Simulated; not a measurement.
**Hf2CO2 monolayer: phonon inputs changed**

Aim: a phonon run on Hf2CO2 monolayer at the usual settings, then tests of other inputs against it.

Main program and level: unnamed code; DFT LDA, scalar-relativistic, plane waves, PAW; PAW set soft_1.

## (1) The starting structure

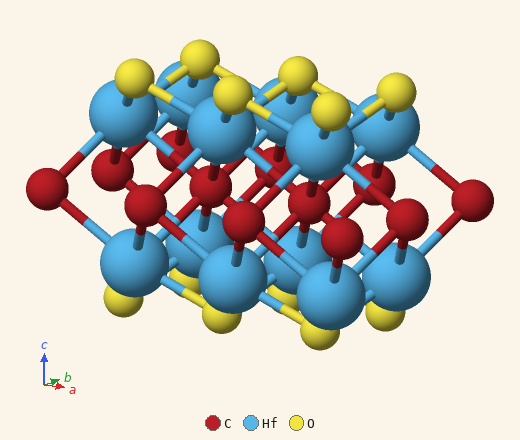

The cell as given, slightly off an axis (carbon red, hafnium blue, oxygen yellow). 3×2×1 cells are drawn. Some periodic images of atoms are drawn too.

The cell holds 5 atoms: 1 C, 2 Hf and 2 O. Cell: a = 3.219 Å, b = 3.219 Å, c = 32.600 Å, α = 90.0°, β = 90.0°, γ = 120.0°. Vacuum lies along c.

As a file:

```cif
data_structure
_symmetry_space_group_name_H-M 'P 1'
_symmetry_Int_Tables_number 1
_cell_length_a 3.2193
_cell_length_b 3.2193
_cell_length_c 32.6000
_cell_angle_alpha 90.000
_cell_angle_beta 90.000
_cell_angle_gamma 120.000
_cell_volume 292.60
loop_
_atom_site_label
_atom_site_type_symbol
_atom_site_fract_x
_atom_site_fract_y
_atom_site_fract_z
_atom_site_occupancy
C1 C 0.00000 0.00000 0.30675 1
Hf2 Hf 0.33333 0.66667 0.34845 1
Hf3 Hf 0.66667 0.33333 0.26505 1
O4 O 0.66667 0.33333 0.37650 1
O5 O 0.33333 0.66667 0.23700 1
```

## (2) Linear response at the zone centre

The cell comes from relaxations at this level that are not shown. The zone centre comes first: it holds the modes that light can see, as far as symmetry allows. The response to a homogeneous field gives the Born charges and the dielectric tensor, and its change with displacement the Raman tensors.

Contents of input.yaml:

```yaml
crystal:
  lattice:
    - [3.2193228019, 0.0, 0.0]
    - [-1.609661401, 2.7880153294, 0.0]
    - [0.0, 0.0, 32.6]
  atoms:
    - { symbol: C, position: [0.0, 0.0, 0.3067484663] }
    - { symbol: Hf, position: [0.3333333333, 0.6666666667, 0.3484484459] }
    - { symbol: Hf, position: [0.6666666667, 0.3333333333, 0.2650484866] }
    - { symbol: O, position: [0.6666666667, 0.3333333333, 0.3764995059] }
    - { symbol: O, position: [0.3333333333, 0.6666666667, 0.2369974267] }
  periodic: [true, true, false]
kpoints:
  mp_grid: { grid: [12, 12, 1] }
hamiltonian:
  xc: lda
  pseudopotentials: { kind: paw, paw: { folder: soft_1 }, xc_functional: pbe }
scf:
  occupations: { method: fixed }
output:
  eigenvalues: true
phonons:
  method: dfpt
  dielectric: true
  raman: true
```

The run is started by

```sh
$ dft run input.yaml --threads 8 --pin off --max-ram 16384MiB --backend cpu --events-out ev --progress --plain --runs-dir out
```

Numbers of over 12 decimals in the logs are rounded to 6 here.

What it wrote:

```text
Warning: phonons.dielectric: true without phonons.rigid_motions: the static dielectric tensor ε⁰ will be withheld (ε∞, Z* and the rows of modes are given); for a crystal or a slab, whose only rigid motions are the translations, set phonons.rigid_motions: translations
Warning: crystal.symmetry: narrowed to the stabiliser of the run's FFT grids — unitary ops 12 → 6. A phonons.method: dfpt run fills in the rows of the dynamical matrix that it does not solve by its symmetry operations, which is exact only for operations that map its FFT grids onto themselves: filled in by any other, the frequencies could depend on the order in which like atoms are typed, or, by more than the grids' own error, on where the crystal sits among the grids' points. Excluded: 6 operations. The run can therefore solve more perturbations, solve them on more k-points, or both, and cost more. [rest of the remark cut]
Engine: dft, aarch64-unknown-linux-gnu
Pseudopotentials: kind: paw
Pseudopotential: C, paw, valence charge 4, recommended cutoff 420 eV (normal), soft_1/C.paw
Pseudopotential: Hf, paw, valence charge 26, recommended cutoff 420 eV (normal), soft_1/Hf.paw
Pseudopotential: O, paw, valence charge 6, recommended cutoff 420 eV (normal), soft_1/O.paw
Functional definition: SPW92
  exchange = slater_x
  correlation = pw_c
Crystal: 5 atoms, lattice volume = 292.602 Å³
Basis set: ecut = 420 eV, 5809 PW (Γ), exchange–correlation on 48×48×450 points (8 copies of the dense FFT grid, shifted against one another)
Bands: 41, of which v1, the nominal top of the filled ones, is band 34 counted from 1 (33 counted from 0)
Symmetry: 12 space group operations
k-points: 43 of 144 (irreducible under 2 space group operations, time reversal used)
Non-local potential: C, projectors of the file, l = 0: 2, l = 1: 2, l = 2: 1
Non-local potential: Hf, projectors of the file, l = 0: 3, l = 1: 2, l = 2: 2, l = 3: 3
Non-local potential: O, projectors of the file, l = 0: 2, l = 1: 2, l = 2: 1
PAW form: soft (Blöchl's): semilocal exchange-correlation on the pseudo side does not see the compensation charge
PAW frozen core: C, regenerated for the run's functional, and the local potential with it (the file was generated under x = pbe(κ = 0.804, μ = 0.219515), c = pbe(β = 0.066725))
PAW frozen core: Hf, regenerated for the run's functional, and the local potential with it (the file was generated under x = pbe(κ = 0.804, μ = 0.219515), c = pbe(β = 0.066725))
PAW frozen core: O, regenerated for the run's functional, and the local potential with it (the file was generated under x = pbe(κ = 0.804, μ = 0.219515), c = pbe(β = 0.066725))
PAW one-centre angular grid: C, 110 points (default); XC on 64 Gauss nodes
PAW one-centre angular grid: Hf, 590 points (default); XC on 64 Gauss nodes
PAW one-centre angular grid: O, 110 points (default); XC on 64 Gauss nodes
Initial density: superposition of atomic densities (neutral atoms: chi_scale 0, normalization atom)
Initial wavefunctions: pseudopotential atomic-orbital guess
Functional: x = slater, c = lda
SCF iter   1: F=—  HF=-32321.047621 eV  |F-HF|=—  |Δ(HF+E_count)|=         —  Δρ=7.63e-2  dr2=2.16e1  ethr=3.10e-3  ⟨swp⟩=6.1  Hψ=8885  notcnv=0  defer=209
preconditioner: auto → Resta (q_TF=auto, 2.139 Å⁻¹)  ε∞=2.0  [insulator: Δε(μ)=3.110 eV  Ē_g=17.413 eV  n_scr=22 (ndim 8)  ℏωp=17.4 eV  f_vac=0.764  ε∞_Penn≈2.0  vacuum switching on, ρ_ref=2.2e-2 e/Å³]
SCF iter   2: F=—  HF=-32315.779160 eV  |F-HF|=—  |Δ(HF+E_count)|=    5.27e0  Δρ=3.83e-2  dr2=2.78e0  ethr=3.10e-3  ⟨swp⟩=5.0  Hψ=5693  notcnv=0  defer=197
SCF iter   3: F=—  HF=-32315.119468 eV  |F-HF|=—  |Δ(HF+E_count)|=   6.60e-1  Δρ=1.11e-2  dr2=3.28e-1  ethr=3.10e-3  ⟨swp⟩=2.6  Hψ=3509  notcnv=0  defer=187
SCF iter   4: F=—  HF=-32315.056966 eV  |F-HF|=—  |Δ(HF+E_count)|=   6.25e-2  Δρ=8.43e-3  dr2=1.87e-1  ethr=4.82e-4  ⟨swp⟩=3.9  Hψ=4765  notcnv=0  defer=211
SCF iter   5: F=—  HF=-32315.022706 eV  |F-HF|=—  |Δ(HF+E_count)|=   3.43e-2  Δρ=1.35e-3  dr2=5.79e-3  ethr=2.75e-4  ⟨swp⟩=3.1  Hψ=3322  notcnv=0  defer=214
SCF iter   6: F=—  HF=-32315.021798 eV  |F-HF|=—  |Δ(HF+E_count)|=   9.08e-4  Δρ=5.92e-4  dr2=6.22e-4  ethr=8.51e-6  ⟨swp⟩=3.5  Hψ=4856  notcnv=0  defer=214
SCF iter   7: F=—  HF=-32315.021756 eV  |F-HF|=—  |Δ(HF+E_count)|=   4.18e-5  Δρ=1.92e-4  dr2=1.30e-4  ethr=9.14e-7  ⟨swp⟩=3.1  Hψ=4044  notcnv=0  defer=214
SCF iter   8: F=—  HF=-32315.021732 eV  |F-HF|=—  |Δ(HF+E_count)|=   2.44e-5  Δρ=4.59e-5  dr2=5.71e-6  ethr=1.91e-7  ⟨swp⟩=2.8  Hψ=3360  notcnv=0  defer=209
SCF iter   9: F=—  HF=-32315.021579 eV  |F-HF|=—  |Δ(HF+E_count)|=   1.52e-4  Δρ=8.17e-6  dr2=1.57e-7  ethr=8.39e-9  ⟨swp⟩=3.9  Hψ=4616  notcnv=0  defer=205
SCF iter  10: F=—  HF=-32315.021579 eV  |F-HF|=—  |Δ(HF+E_count)|=   8.49e-8  Δρ=2.33e-6  dr2=1.03e-8  ethr=2.31e-10  ⟨swp⟩=3.8  Hψ=4970  notcnv=0  defer=204
[...]
SCF iter  12: F=—  HF=-32315.021579 eV  |F-HF|=—  |Δ(HF+E_count)|=   4.62e-9  Δρ=2.39e-7  dr2=1.95e-10  ethr=1.54e-12  ⟨swp⟩=3.2  Hψ=4274  notcnv=0  defer=203
SCF iter  13: F=-32315.021579 eV  HF=-32315.021579 eV  |F-HF|=2.07e-10  |Δ(HF+E_count)|=  3.64e-11  Δρ=5.14e-8  dr2=5.18e-12  ethr=1.00e-12  ⟨swp⟩=30.0  Hψ=23891  notcnv=0
SCF 1 converged in 13 iterations: F = -32315.021579 eV  dr2 = 5.18e-12
  greatest PAW one-centre occupation: 0.998 electrons in one spin orbital (limit 2), on the Hf atom at site 2 (counted from 0), in its partial waves of l = 3
DFPT response loops at Γ: preconditioner auto → none (the input reference at scf.mixing.eps_inf says where Resta's filter doesn't serve); β = 0.50; Broyden in place of MSR1
── the response to a field inside a basis, on 20×20×2 k-points: an SCF that follows is theirs, and a resumed run solves both again ──
Bands: 35, of which v1, the nominal top of the filled ones, is band 34 counted from 1 (33 counted from 0)
k-points: 210
Initial density: handed on by an earlier stage of this run
Initial wavefunctions: pseudopotential atomic-orbital guess (no wavefunctions were taken with the density)
Eigensolver: Dense (210 Hₖ)
SCF iter   1: F=—  HF=-32314.994358 eV  |F-HF|=—  |Δ(HF+E_count)|=         —  Δρ=1.50e-4  dr2=1.46e-5  ethr=1.00e-1
preconditioner: auto → Resta (q_TF=auto, 2.139 Å⁻¹)  ε∞=2.3  [insulator: Δε(μ)=0.929 eV  Ē_g=14.969 eV  n_scr=22 (ndim 8)  ℏωp=17.4 eV  f_vac=0.778  ε∞_Penn≈2.3  vacuum switching on, ρ_ref=1.6e-2 e/Å³]
SCF iter   2: F=—  HF=-32314.994356 eV  |F-HF|=—  |Δ(HF+E_count)|=   2.82e-6  Δρ=7.26e-5  dr2=7.17e-6  ethr=2.14e-8
SCF iter   3: F=—  HF=-32314.994355 eV  |F-HF|=—  |Δ(HF+E_count)|=   3.23e-7  Δρ=4.19e-5  dr2=1.76e-6  ethr=1.05e-8
SCF iter   4: F=—  HF=-32314.994355 eV  |F-HF|=—  |Δ(HF+E_count)|=   1.09e-7  Δρ=9.31e-6  dr2=2.11e-7  ethr=2.59e-9
SCF iter   5: F=—  HF=-32314.994355 eV  |F-HF|=—  |Δ(HF+E_count)|=   2.61e-8  Δρ=1.98e-6  dr2=1.54e-8  ethr=3.10e-10
SCF iter   6: F=—  HF=-32314.994355 eV  |F-HF|=—  |Δ(HF+E_count)|=  1.46e-11  Δρ=7.81e-7  dr2=2.04e-9  ethr=2.26e-11
SCF iter   7: F=—  HF=-32314.994355 eV  |F-HF|=—  |Δ(HF+E_count)|=  1.46e-11  Δρ=2.27e-7  dr2=1.27e-10  ethr=3.00e-12
SCF iter   8: F=-32314.994355 eV  HF=-32314.994355 eV  |F-HF|=2.15e-10  |Δ(HF+E_count)|=  1.82e-11  Δρ=8.79e-8  dr2=1.26e-11  ethr=1.00e-12
SCF 1 converged in 8 iterations: F = -32314.994355 eV  dr2 = 1.26e-11
DFPT response loops at Γ: mixed as the last ones told, above
DFPT response loops at Γ: mixed as the last ones told, above
SCF converged after 13 iterations
Free energy (F): -32315.021579 eV
Harris-Foulkes:  -32315.021579 eV  (|F-HF|=2.07e-10)
Internal energy: -32315.021579 eV  (E = F + TS)
E sigma→0 (E₀):  -32315.021579 eV
Fermi energy:    -5.549092 eV
--- Per-component energies (eV) ---
  E_band       = -1472.555583
  E_kinetic    = 1239.251313
  E_local      = -308356.581742  (includes V_loc(G=0)·N_el)
  E_nonlocal   = 286.947763
  E_hartree    = 153174.851994
  E_xc         = -717.334861
  E_vxc        = -750.206702  (∫ρ·V_xc dr)
  E_paw        = -15310.601383  (= ΣΔE_a)
  E_vpaw       = -241.671587  (= ΣTr[D̂ρ^β])
  E_aug_tail   = 0.001649  (compensation charges beyond the density's cutoff)
  E_ewald      = 137363.272836
  E_core_change = 5.170851  (= ΣΔE_core)
  E_smearing   = -0.000000  (= −TS)
  E_closure    = -0.000000  (closes the sum)
  Σ components = -32315.021579   (vs F -32315.021579, Δ=0.00e0)
--- Band table (eV; the first three rows and the last of 43) ---
  k-point 0: bands = [... 30 lower, -10.0901, -7.0133, -5.5491, -5.5491, -3.3818, -3.3818, -2.9462, -1.6509 (-1.6509°), ... 3 higher]
  k-point 1: bands = [... 30 lower, -9.9467, -6.8422, -6.1729, -5.8327, -3.4284, -3.0322, -2.8246, -1.5902 (-1.5902°), ... 3 higher]
  k-point 2: bands = [... 30 lower, -9.6675, -7.3267, -6.6065, -6.3170, -3.8212, -2.4264, -2.3977, -1.5257, ... 3 higher]
  k-point 42: bands = [... 30 lower, -9.5321, -8.0963, -8.0172, -7.5564, -3.3471, -2.2009, -1.4401, -1.2778, ... 3 higher]
  ° read free of the cell's end (the report's vacuum.weakly_bound_levels)
--- Phonons (Γ-DFPT): 10 representative perturbations + reference, on 43 of 144 k-points (Σ response iterations 54) ---
  ASR residual: 6.189e-5 → 0.000e0 eV/Å²; symmetrization residual: 1.430e-5 eV/Å²
  The last average, over the group as it would stand without the narrowing to the FFT grids, took up to 1.983e-6 eV/Å² of the zone centre's force constants
  ASR residual per site (eV/Å²): 3.56e-5 5.56e-5 5.52e-5 5.76e-5 6.19e-5
  Γ frequencies (cm⁻¹): 0.00 0.00 0.00 87.90 87.90 180.61 301.77 301.77 447.77 447.77 525.76 527.46 533.29 533.29 737.89
  ε∞ (high-frequency dielectric tensor):
        3.156275     0.000000    -0.000000
        0.000000     3.156275    -0.000000
       -0.000000    -0.000000     1.168079
  α∞ (the layer's polarisability for a field applied outside it; Å, Gaussian; ε∞ is over the cell's 32.600 Å):
        5.593865     0.000000    -0.000000
        0.000000     5.593865    -0.000000
       -0.000000    -0.000000     0.436035
  ε⁰ (static dielectric tensor): not given — the deck does not say what the cell's rigid motions are, and on a molecule in a box or a wire the rigid rotations would enter the sum over the modes at Γ. For a crystal or a slab, whose only rigid motions are the translations, set phonons.rigid_motions: translations.
  Born effective charges Z* (e; rows j = field, columns β = displacement):
    site 0:
        -5.20923   -0.00000    0.00000
        -0.00000   -5.20923    0.00000
         0.00000    0.00000   -0.35130
    site 1:
         6.18887    0.00000   -0.00000
         0.00000    6.18887   -0.00000
        -0.00000   -0.00000    0.58729
    site 2:
         6.18887    0.00000   -0.00000
         0.00000    6.18887   -0.00000
        -0.00000   -0.00000    0.58729
    site 3:
        -3.58425   -0.00000    0.00000
        -0.00000   -3.58425    0.00000
         0.00000    0.00000   -0.41164
    site 4:
        -3.58425   -0.00000   -0.00000
        -0.00000   -3.58425    0.00000
         0.00000    0.00000   -0.41164
  Z* charge neutrality: 4.224e-3 e pre-enforcement
  solved inside a basis spanned on kpoints, on 20×20×2 k-points transformed towards the longest dipole: ε∞ is read to err by 1.4e-2, Z* by 4.9e-2 e (field_mesh: kpoints solves on kpoints); Z* is corrected for what the basis lacks
  Raman tensors (in the event stream and the table raman_tensors.tsv): an entry may err by 3.8e-1 Å², one of the second-order susceptibility by 4.5e-19 pm/V (basis, points and sum rule); their sum over the sites missed zero by 5.329e-15 Å² ahead of its enforcement
  optical modes at Γ without the LO–TO term, one row a degenerate level:
      ω (cm⁻¹)  modes    IR ((D/Å)²/amu)  static Raman (Å⁴/amu)  depolarisation
         87.90      2             0.0000                51.9347           0.750
        180.61      1             0.0000               181.8042           0.117
        301.77      2           190.5096                 0.0000               —
        447.77      2             0.0000                57.8834           0.750
        525.76      1             0.6095                 0.0000               —
        527.46      1             0.0000               387.5810           0.115
        533.29      2             7.6414                 0.0000               —
        737.89      1             0.2054                 0.0000               —
```

Wall time 22 min (8 threads of Arm Neoverse V2, shared host); peak memory 5.6 GiB.

The column dr2 measures how far the density is from self-consistency, as an energy; F and HF (Harris–Foulkes) agree once it is small.

This step gave:

```yaml
gap_on_the_k_mesh: 0.9001 eV
sum_rule_residual_before_enforcement: 6.19e-5 eV/Å²
miss_of_the_charge_sum_rule: 0.004224 e
estimated_error_of_the_dielectric_tensor: 0.01363
estimated_error_of_the_born_charges: 0.04904 e
point_group: -3m
area_per_atom: 1.795 Å²
highest_optical_mode_at_the_zone_centre_no_lo_to_term: 737.9 cm⁻¹
lowest_optical_zone_centre_mode: 87.9 cm⁻¹
largest_born_charge_third_of_the_trace: 4.322 e
```

Without the LO-TO term. Patterns of degenerate modes are one choice out of their space. The modes at Γ (shares of kinetic energy by element, %):

```csv
mode,frequency (cm⁻¹),symmetry,C %,Hf %,O %
1,0.0,acoustic,3,89,8
2,0.0,acoustic,3,89,8
3,0.0,acoustic,3,89,8
4,87.9,Eg,0,96,4
5,87.9,Eg,0,96,4
6,180.6,A1g,0,91,9
7,301.8,Eu,34,11,55
8,301.8,Eu,34,11,55
9,447.8,Eg,0,4,96
10,447.8,Eg,0,4,96
11,525.8,A2u,0,9,91
12,527.5,A1g,0,9,91
13,533.3,Eu,63,0,37
14,533.3,Eu,63,0,37
15,737.9,A2u,97,2,1
```

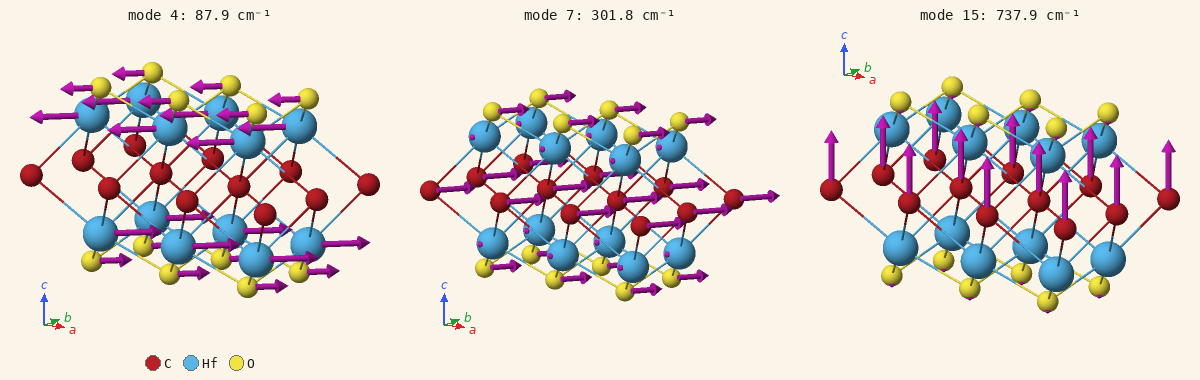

Displacement patterns of modes 4, 7 and 15 at Γ; arrows are exaggerated. 3×2×1 cells are drawn. Some periodic images of atoms are drawn too.

Before it was imposed, the acoustic sum rule was missed by 6.2e-5 eV/Å² and the charge sum rule by 0.0042 e. Small misses are needed for a sound result but don't prove that mesh and cutoff are converged. The lowest optical mode is real, 87.9 cm⁻¹.

(Continued in part 2 of 3.)

[Logs are printed without paths, hosts, clocks, repeated set-up lines and the standing remarks that a program may print on its own settings, such as how far it seeks lower states.]

[Hosts, paths, dates, database ids (printed as entryN), source tags and the programs' standing remarks are cut or masked in the printed files.]
